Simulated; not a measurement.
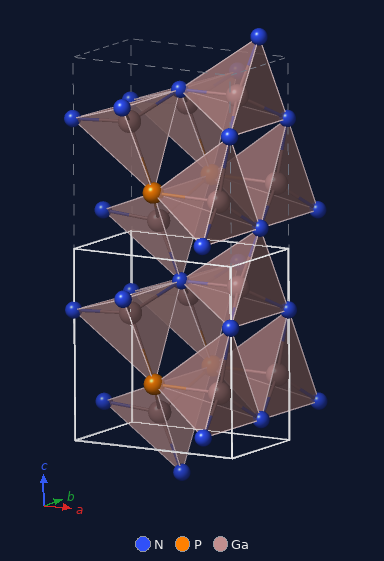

View from a general direction, drawn as a polyhedral model. The conventional unit cell (solid box) is repeated to 1×1×2 cells. A few atoms beyond the faces are included.

Ga4PN3, space group Pm (No. 6), a = 5.48 Å, b = 3.34 Å, c = 5.83 Å, α = 90.00°, β = 90.36°, γ = 90.00°.

Electronic-structure method: unnamed code, difference of finished runs, DFT, HSE06, plane waves, PAW. Parameters: plane-wave cutoff 420 eV.

**Does it come out as a metal, or with a gap?**

A semiconductor at this level, with a gap of 0.45 eV.

The structure was taken from a structure type filled with these elements by a generator (whether the compound takes this form wasn't checked). Earlier steps of the study, as a rule a relaxation of our own, may have changed the cell and positions, so they can lie some per cent off the listed ones. The program was used for an electronic-structure calculation on it.
